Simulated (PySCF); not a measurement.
## NMR shielding calculation of C4H3F2 (charge +1)

- system: C4H3F2, charge +1
- method: GIAO mPW1PW91/aug-pcSseg-1 NMR shielding, non-relativistic, gas phase (PySCF 2.14.0)

The geometry comes from this level: GFN2-xTB. Figures and captions count atoms from 1; the log counts them from 0 in places.

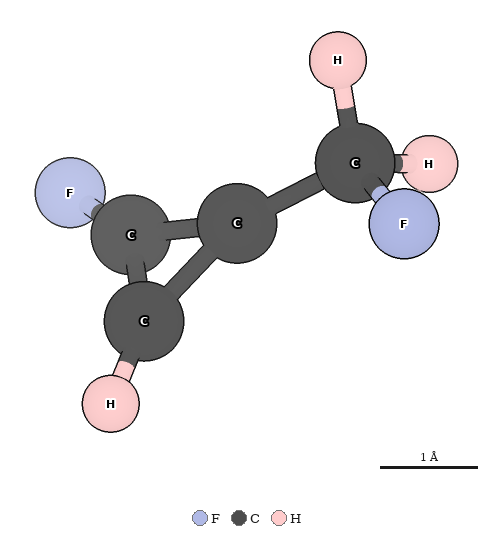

*The structure as given in the input (ball-and-stick view, seen at a tilt).*

Input file:
```
{"job": {"kind": "nmr", "xc": "mPW1PW91", "basis": "aug-pcSseg-1", "pop": false}, "charge": 1, "multiplicity": 1}
F     -1.853608    -1.027158    -0.567999
C     -1.294647    -0.123220     0.261741
C      0.114935     0.035692     0.001169
C      1.237293    -0.331186    -0.758197
C      1.370986     0.597062     0.237165
F      2.077154     1.394091     0.909441
H     -1.825612     0.839841     0.137529
H     -1.464931    -0.453398     1.304430
H      1.651991    -0.925731    -1.550459
```

The first line tells a small driver script what to run in PySCF; the rest is the geometry in Å.

Run on 1 CPU thread, shared host.

Launched with:
```bash
OMP_NUM_THREADS=1 python <driver script> task.json out
```

Output:
```
coarse grid: 8376 points
cycle   1  E = -353.2800288592  dE =  1.501e+00  |g| = 6.209e-01  |ddm| = 4.655e+00
cycle   2  E = -353.2063738014  dE =  7.366e-02  |g| = 9.552e-01  |ddm| = 1.966e+00
cycle   3  E = -353.3549230361  dE = -1.485e-01  |g| = 8.114e-02  |ddm| = 1.002e+00
cycle   4  E = -353.3557569293  dE = -8.339e-04  |g| = 3.315e-02  |ddm| = 1.203e-01
cycle   5  E = -353.3559466032  dE = -1.897e-04  |g| = 1.444e-02  |ddm| = 6.298e-02
cycle   6  E = -353.3559941478  dE = -4.754e-05  |g| = 2.108e-03  |ddm| = 2.392e-02
cycle   7  E = -353.3559952053  dE = -1.057e-06  |g| = 3.918e-04  |ddm| = 4.179e-03
final grid: 84160 points
cycle   8  E = -353.4032053808  dE = -2.504e-05  |g| = 3.525e-03  |ddm| = 9.284e-02
cycle   9  E = -353.4032042944  dE =  1.086e-06  |g| = 4.590e-03  |ddm| = 1.021e-02
cycle  10  E = -353.4032079256  dE = -3.631e-06  |g| = 6.858e-04  |ddm| = 4.891e-03
cycle  11  E = -353.4032080067  dE = -8.117e-08  |g| = 1.182e-04  |ddm| = 9.036e-04
cycle  12  E = -353.4032080086  dE = -1.830e-09  |g| = 7.324e-05  |ddm| = 2.282e-04
cycle  13  E = -353.4032080098  dE = -1.189e-09  |g| = 8.543e-06  |ddm| = 1.067e-04
cycle  14  E = -353.4032080098  dE = -1.171e-11  |g| = 2.755e-06  |ddm| = 1.340e-05
```

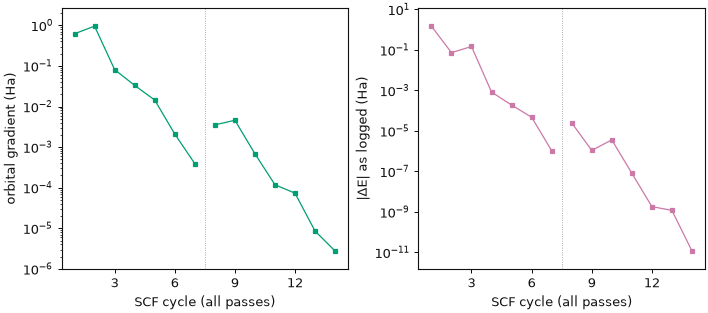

*Convergence of the self-consistent field: orbital gradient and size of the energy change against the SCF cycle. The dotted line marks the change from a coarse to the final integration grid.*

The first 7 cycles use a coarse grid, the final grid takes over at cycle 8, and the field converges after 14 cycles in all.

```
converged SCF energy = -353.4032080098

GIAO shielding tensors (ppm)
atom      isotropic    diamagn.    paramagn.     s11        s22        s33       span
  0 F      425.722     496.006     -70.284    393.053    423.057    461.057     68.004
  1 C      105.861     237.498    -131.637     80.783     88.656    148.144     67.361
  2 C        0.216     225.221    -225.005   -167.294     -2.603    170.545    337.839
  3 C       23.244     233.534    -210.290   -106.874     -4.789    181.395    288.269
  4 C        5.430     225.370    -219.940    -55.102    -28.102     99.493    154.596
  5 F      232.493     480.598    -248.104     13.064    161.230    523.186    510.121
  6 H       24.824      19.193       5.630     20.702     24.574     29.195      8.493
  7 H       24.817      19.195       5.623     20.691     24.567     29.193      8.502
  8 H       22.367      29.661      -7.294     21.728     21.743     23.631      1.903
```

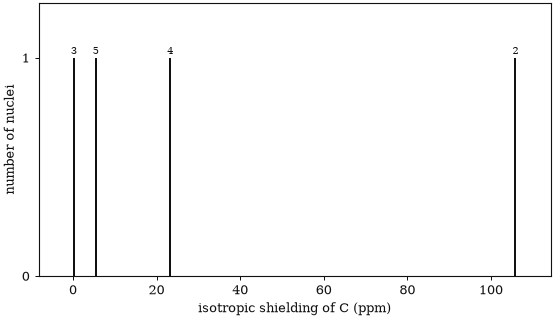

*Isotropic shieldings of the carbon nuclei in this fixed geometry, labelled by atom number; shielding grows to the right, so chemical shift grows to the left.*

The least shielded is C3 (0.2 ppm), the most shielded C2 (105.9 ppm).

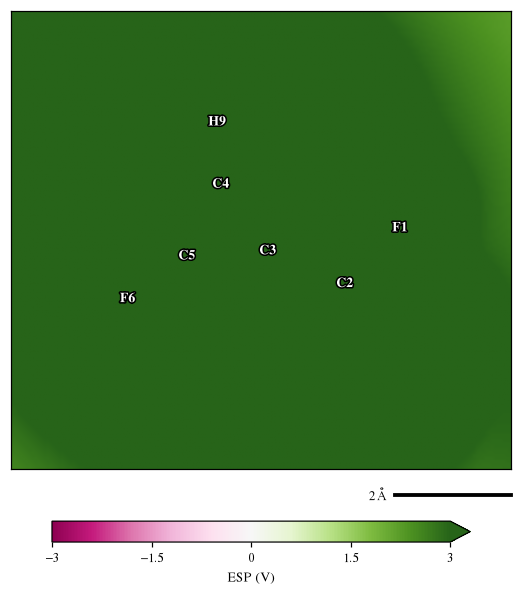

*Electrostatic potential on the plane of atoms C4, C5 and F6.*

The potential has no marked negative region in this plane.

Results in brief:

- outcome: converged
- total energy: −353.403208 hartree
- HOMO: −15.43 eV
- LUMO: −7.78 eV
- isotropic shielding, F: 232.5 to 425.7 ppm
- isotropic shielding, C: 0.2 to 105.9 ppm
- isotropic shielding, H: 22.4 to 24.8 ppm
- wall time: 16 s
- peak memory: 0.77 GiB

Notes:

Settings chosen away from the usual ones: mPW1PW91/aug-pcSseg-1.

Hardware: one thread of Arm Neoverse V1. The machine was shared with other jobs.
